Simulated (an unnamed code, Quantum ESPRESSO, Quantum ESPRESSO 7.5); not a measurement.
# Evanescent states of Ge, diamond type, lattice constant set to 5.472 Å

Aim: how fast states decay in the gap of Ge, diamond type, lattice constant set to 5.472 Å.

Program: Quantum ESPRESSO 7.5. Level of theory: plane-wave DFT, PBE, GBRV ultrasoft pseudopotentials (cross-check by the unnamed code with PAW datasets). Results are calculated unless marked as measured.

**1. The structure**

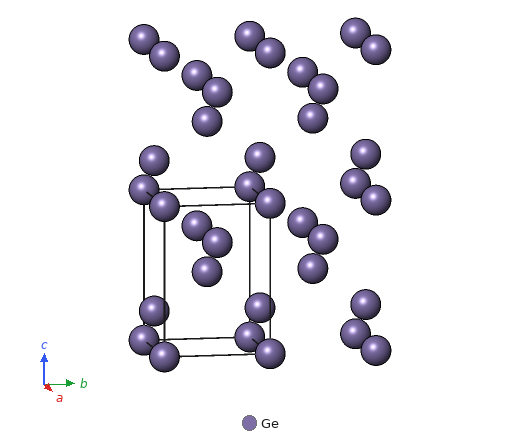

The cell as given, from the side, with the c axis up (germanium purple). 1×2×2 cells are drawn. Some periodic images of atoms are drawn too.

**2. Self-consistent run**

pwcond needs a cell whose third axis lies along the current and stands perpendicular to the other two.

Contents of scf.in:

```
&control
  prefix = 'scf'
  outdir = './out'
  pseudo_dir = './pseudo'
  calculation = 'scf'
  tprnfor = .true.
/
&system
  ibrav = 0
  nat = 4
  ntyp = 1
  ecutwfc = 40
  ecutrho = 200
  occupations = 'fixed'
  nbnd = 32
/
&electrons
  conv_thr = 1e-09
  mixing_beta = 0.6
  electron_maxstep = 120
/
ATOMIC_SPECIES
  Ge  72.6300  ge_pbe_v1.4.uspp.F.UPF
CELL_PARAMETERS angstrom
  3.86928830665279 0.00000000000000 0.00000000000000
  0.00000000000000 3.86928830665279 0.00000000000000
  0.00000000000000 0.00000000000000 5.47200000000000
ATOMIC_POSITIONS crystal
  Ge  0.000000000000 0.000000000000 0.000000000000
  Ge  0.500000000000 0.000000000000 0.250000000000
  Ge  0.500000000000 0.500000000000 0.500000000000
  Ge  0.000000000000 0.500000000000 0.750000000000
K_POINTS automatic
  6 6 6 0 0 0
```

Launch:

```
$ OMP_NUM_THREADS=1 mpirun -n 2 pw.x -nk 2 -in scf.in > scf.out
```

Output:

```text
Program PWSCF v.7.5 starts
[citation notice left out]

     Parallel version (MPI & OpenMP), running on       2 processor cores
     Number of MPI processes:                 2
     Threads/MPI process:                     1

     MPI processes distributed on     1 nodes
[...]
Current dimensions of program PWSCF are:
     Max number of different atomic species (ntypx) = 10
     Max number of k-points (npk) =  40000
     Max angular momentum in pseudopotentials (lmaxx) =  4
     Found identity + ( -0.5000 -0.5000 -0.5000) symmetry
     This is a supercell, fractional translations are disabled
     Message from routine setup:
     using ibrav=0 with symmetry is DISCOURAGED, use correct ibrav instead

     K-points division:     npool     =       2
     Subspace diagonalization in iterative solution of the eigenvalue problem:
     a serial algorithm will be used

     G-vector sticks info
     --------------------
     sticks:   dense  smooth     PW     G-vecs:    dense   smooth      PW
     Sum         853     673    213                26427    18841    3227

     Using Slab Decomposition

     bravais-lattice index     =            0
     lattice parameter (alat)  =       7.3119  a.u.
     unit-cell volume          =     552.8469 (a.u.)^3
     number of atoms/cell      =            4
     number of atomic types    =            1
     number of electrons       =        56.00
     number of Kohn-Sham states=           32
     kinetic-energy cutoff     =      40.0000  Ry
     charge density cutoff     =     200.0000  Ry
     scf convergence threshold =      1.0E-09
     mixing beta               =       0.6000
     number of iterations used =            8  plain     mixing
     Exchange-correlation=  SLA  PW   PBX  PBC
                           (   1   4   3   4   0   0   0)

     celldm(1)=   7.311895  celldm(2)=   0.000000  celldm(3)=   0.000000
     celldm(4)=   0.000000  celldm(5)=   0.000000  celldm(6)=   0.000000

     crystal axes: (cart. coord. in units of alat)
               a(1) = (   1.000000   0.000000   0.000000 )
               a(2) = (   0.000000   1.000000   0.000000 )
               a(3) = (   0.000000   0.000000   1.414214 )

     reciprocal axes: (cart. coord. in units 2 pi/alat)
               b(1) = (  1.000000  0.000000  0.000000 )
               b(2) = (  0.000000  1.000000  0.000000 )
               b(3) = (  0.000000  0.000000  0.707107 )

     PseudoPot. # 1 for Ge read from file:
     ./pseudo/ge_pbe_v1.4.uspp.F.UPF
     Pseudo is Ultrasoft + core correction, Zval = 14.0
     Generated by new atomic code, or converted to UPF format
     Using radial grid of  873 points,  6 beta functions with:
                l(1) =   0
                l(2) =   0
                l(3) =   1
                l(4) =   1
                l(5) =   2
                l(6) =   2
     Q(r) pseudized with  8 coefficients,  rinner =    1.400   1.400   1.400
                                                       1.400   1.400

     atomic species   valence    mass     pseudopotential
     Ge               14.00    72.63000     Ge( 1.00)

      8 Sym. Ops. (no inversion) found

   Cartesian axes

     site n.     atom                  positions (alat units)
         1        Ge     tau(   1) = (   0.0000000   0.0000000   0.0000000  )
         2        Ge     tau(   2) = (   0.5000000   0.0000000   0.3535534  )
         3        Ge     tau(   3) = (   0.5000000   0.5000000   0.7071068  )
         4        Ge     tau(   4) = (   0.0000000   0.5000000   1.0606602  )

     number of k points=    40
                       cart. coord. in units 2pi/alat
        k(    1) = (   0.0000000   0.0000000   0.0000000), wk =   0.0092593
        k(    2) = (   0.0000000   0.0000000   0.1178511), wk =   0.0185185
        k(    3) = (   0.0000000   0.0000000   0.2357023), wk =   0.0185185
        k(    4) = (   0.0000000   0.0000000  -0.3535534), wk =   0.0092593
        k(    5) = (   0.0000000   0.1666667   0.0000000), wk =   0.0370370
        k(    6) = (   0.0000000   0.1666667   0.1178511), wk =   0.0740741
        k(    7) = (   0.0000000   0.1666667   0.2357023), wk =   0.0740741
        k(    8) = (   0.0000000   0.1666667  -0.3535534), wk =   0.0370370
        k(    9) = (   0.0000000   0.3333333   0.0000000), wk =   0.0370370
        k(   10) = (   0.0000000   0.3333333   0.1178511), wk =   0.0740741
[...]
k(   40) = (  -0.5000000  -0.5000000  -0.3535534), wk =   0.0092593

     Dense  grid:    26427 G-vectors     FFT dimensions: (  36,  36,  48)

     Smooth grid:    18841 G-vectors     FFT dimensions: (  30,  30,  45)

     Estimated max dynamical RAM per process >      82.89 MB

     Estimated total dynamical RAM >     159.32 MB

     Check: negative core charge=   -0.000002

     Initial potential from superposition of free atoms

     starting charge      55.9965, renormalised to      56.0000
     Starting wfcs are   36 randomized atomic wfcs

     total cpu time spent up to now is        2.0 secs

     per-process dynamical memory:    47.6 Mb

     Self-consistent Calculation

     iteration #  1     ecut=    40.00 Ry     beta= 0.60
     Davidson diagonalization with overlap
     ethr =  1.00E-02,  avg # of iterations =  2.6

     Threshold (ethr) on eigenvalues was too large:
     Diagonalizing with lowered threshold

     Davidson diagonalization with overlap
     ethr =  1.36E-04,  avg # of iterations =  3.2

     total cpu time spent up to now is        6.7 secs

     total energy              =    -854.56393278 Ry
     estimated scf accuracy    <       0.07980690 Ry

     iteration #  2     ecut=    40.00 Ry     beta= 0.60
[...]
total energy              =    -854.56472836 Ry
     estimated scf accuracy    <       0.00847622 Ry

     iteration #  3     ecut=    40.00 Ry     beta= 0.60
[...]
total energy              =    -854.56514079 Ry
     estimated scf accuracy    <       0.00007595 Ry

     iteration #  4     ecut=    40.00 Ry     beta= 0.60
[...]
total energy              =    -854.56516156 Ry
     estimated scf accuracy    <       0.00000266 Ry

     iteration #  5     ecut=    40.00 Ry     beta= 0.60
[...]
total energy              =    -854.56516290 Ry
     estimated scf accuracy    <       0.00000023 Ry

     iteration #  6     ecut=    40.00 Ry     beta= 0.60
[...]
total energy              =    -854.56516292 Ry
     estimated scf accuracy    <       0.00000009 Ry

     iteration #  7     ecut=    40.00 Ry     beta= 0.60
[...]
total energy              =    -854.56516295 Ry
     estimated scf accuracy    <          2.0E-09 Ry

     iteration #  8     ecut=    40.00 Ry     beta= 0.60
[...]
End of self-consistent calculation

          k = 0.0000 0.0000 0.0000 (  2405 PWs)   bands (ev):

   -15.1556 -15.1556 -15.1134 -15.1134 -15.1118 -15.0702 -15.0678 -15.0509
   -15.0509 -14.9157 -14.9157 -14.8432 -14.8432 -14.7975 -14.7975 -14.7959
   -14.7738 -14.7714 -14.7240 -14.7240  -3.7195   0.5673   0.5673   6.4175
     6.4175   9.8628   9.8636   9.8636  10.4665  10.4665  10.8425  12.4457

          k = 0.0000 0.0000 0.1179 (  2393 PWs)   bands (ev):

   -15.1531 -15.1531 -15.1192 -15.1167 -15.1167 -15.0858 -15.0625 -15.0536
   -15.0078 -14.9543 -14.8866 -14.8776 -14.8204 -14.8055 -14.7921 -14.7921
   -14.7762 -14.7608 -14.7286 -14.7286  -3.5949  -0.6935   1.9909   6.5483
     6.5483   8.5361   9.3189   9.3189  10.2752  10.9792  12.0797  12.1046

          k = 0.0000 0.0000 0.2357 (  2361 PWs)   bands (ev):

   -15.1462 -15.1462 -15.1263 -15.1253 -15.1253 -15.1105 -15.0469 -15.0194
   -14.9907 -14.9596 -14.9325 -14.8618 -14.8426 -14.7903 -14.7779 -14.7779
   -14.7763 -14.7530 -14.7413 -14.7413  -3.2227  -1.7596   3.5376   6.8427
     6.9360   6.9360   8.3952   8.3952  10.3879  11.3876  11.8058  13.2107

          k = 0.0000 0.0000-0.3536 (  2396 PWs)   bands (ev):

   -15.1361 -15.1361 -15.1361 -15.1361 -15.1240 -15.1240 -15.0224 -15.0224
   -14.9778 -14.9778 -14.9096 -14.9096 -14.8129 -14.8129 -14.7592 -14.7592
   -14.7592 -14.7592 -14.7583 -14.7583  -2.6078  -2.6078   5.1660   5.1660
     7.5642   7.5642   7.5642   7.5642  10.7764  10.7764  12.8118  12.8118

          k = 0.0000 0.1667 0.0000 (  2357 PWs)   bands (ev):

   -15.1714 -15.1566 -15.1289 -15.1188 -15.1122 -15.0563 -15.0488 -15.0457
   -15.0082 -14.9229 -14.9120 -14.8817 -14.8441 -14.8200 -14.8134 -14.7851
   -14.7739 -14.7540 -14.7232 -14.7100  -3.4714   0.3855   0.8505   5.4362
     6.6396   7.5360   8.7837   9.6838  10.6805  11.8212  12.4079  12.7216

          k = 0.0000 0.1667 0.1179 (  2382 PWs)   bands (ev):

   -15.1689 -15.1540 -15.1290 -15.1283 -15.1076 -15.0666 -15.0466 -15.0447
   -14.9834 -14.9564 -14.9067 -14.8790 -14.8246 -14.8166 -14.8159 -14.8035
   -14.7574 -14.7567 -14.7276 -14.7138  -3.3492  -0.5671   1.8831   5.6560
     6.6918   6.7641   9.2684   9.2689  10.8050  11.2312  12.5839  13.2166

[...]
highest occupied, lowest unoccupied level (ev):     9.8636   10.2752

!    total energy              =    -854.56516295 Ry
     estimated scf accuracy    <          1.7E-10 Ry

     The total energy is the sum of the following terms:
     one-electron contribution =    -534.54267688 Ry
     hartree contribution      =     321.90014392 Ry
     xc contribution           =    -233.50752041 Ry
     ewald contribution        =    -408.41510958 Ry

     convergence has been achieved in   8 iterations

     Forces acting on atoms (cartesian axes, Ry/au):

     atom    1 type  1   force =     0.00000000    0.00000000    0.00000000
     atom    2 type  1   force =     0.00000000    0.00000000   -0.00001228
     atom    3 type  1   force =     0.00000000    0.00000000    0.00000000
     atom    4 type  1   force =     0.00000000    0.00000000    0.00001228

     Total force =     0.000017     Total SCF correction =     0.000025
     SCF correction compared to forces is large: reduce conv_thr to get better values

[...]
=------------------------------------------------------------------------------=
   JOB DONE.
=------------------------------------------------------------------------------=
```

The job ended after 25 s (2 MPI ranks of Intel Xeon Platinum 8488C (Sapphire Rapids), shared host; peak memory 0.23 GiB; 49 s of CPU time).

This step gave:

```
free energy                          : -11626.9514 eV
valence top, on the run's zero       : 9.864 eV
conduction bottom, on the run's zero : 10.28 eV
gap by band count                    : 0.4117 eV
```

The run needed 8 iterations to bring the estimated error under 1e-09 Ry.

(Continued in part 2 of 4.)

[Logs are printed without paths, hosts, clocks, repeated set-up lines and the standing remarks that a program may print on its own settings, such as how far it seeks lower states.]

[Hosts, paths, dates, database ids (printed as entryN), source tags and the programs' standing remarks are cut or masked in the printed files.]

[Maps of the electrostatic potential energy from the unnamed code leave out the sawtooth potential of an applied field or a dipole correction, so their vacuum need not be flat; planar profiles and work functions include it.]
